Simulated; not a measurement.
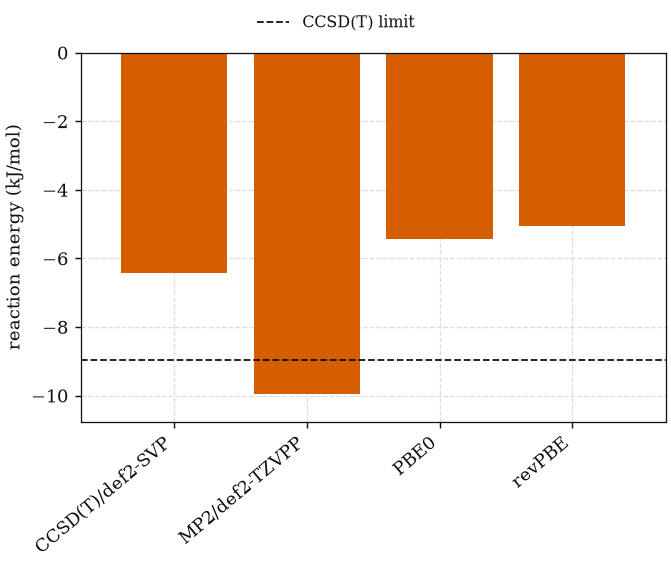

Electronic reaction energy of CH₄Cl₂Si (C[SiH](Cl)Cl) + SnSiH₅F (F[SiH2][SnH3]) → CH₇ClSiSn (C[SiH](Cl)[SnH3]) + SiH₂ClF (F[SiH2]Cl) (SMILES in brackets) at several levels (functionals in def2-TZVPP unless a basis is named), isolated molecules at PBE0-D4 triple-zeta geometries, minima by their frequencies, no zero-point or thermal terms. The line is frozen-core CCSD(T) at the basis limit (MP2 extrapolated from triple and quadruple zeta, plus CCSD(T) less MP2 in a smaller set). The distance of CCSD(T)/def2-SVP and MP2/def2-TZVPP to the limit includes basis error. Core potentials past Kr.

What do zero-point energy and temperature add?

Answer. Zero-point change 0.8 kJ/mol; at 298.15 K and 1 bar the CCSD(T) limit plus thermal terms gives an enthalpy of reaction of −8.1 and a free energy of −8.1 kJ/mol (harmonic PBE0-D4 modes, ideal gas).

Give the values.

Answer.
```tsv
level	kJ/mol	less CCSD(T) limit
CCSD(T)/def2-SVP	−6.4	2.5
MP2/def2-TZVPP	−10.0	−1.0
PBE0	−5.4	3.5
revPBE	−5.1	3.9
CCSD(T) limit	−9.0	0.0
```

Note: outer-core shells are correlated without core-valence functions, which makes the correlated values less sure; spin-orbit coupling is left out, and with Sn it can shift these values.
